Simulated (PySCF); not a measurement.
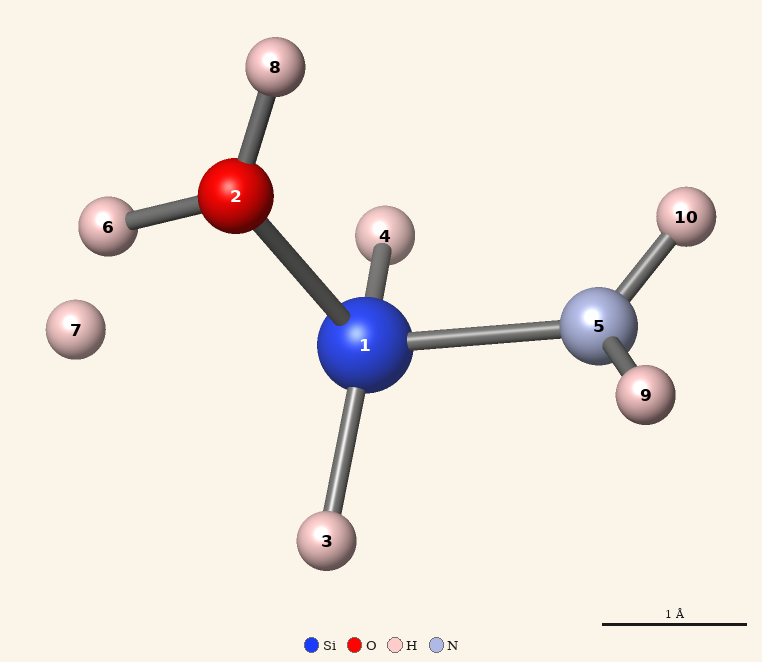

(Drawn from a calculation with PySCF.)

Atoms carry their numbers in the input. Geometry: start.

Give these bond angles: O2–Si1–H3, O2–Si1–H4, O2–Si1–N5, H3–Si1–N5, H4–Si1–N5, Si1–O2–H6, Si1–O2–H8, Si1–N5–H9, Si1–N5–H10.

| angle | degrees |
| --- | --- |
| O2–Si1–H3 | 105.3 |
| O2–Si1–H4 | 108.3 |
| O2–Si1–N5 | 101.4 |
| H3–Si1–N5 | 99.3 |
| H4–Si1–N5 | 98.5 |
| Si1–O2–H6 | 83.8 |
| Si1–O2–H8 | 121.4 |
| Si1–N5–H9 | 122.5 |
| Si1–N5–H10 | 123.6 |

The PBE0-D4/def2-SVP run behind this (10 atoms in its input) needed 6.3 min of wall time on 4 threads of Intel Xeon at 2.5 GHz. The host was shared, so the time is rough.
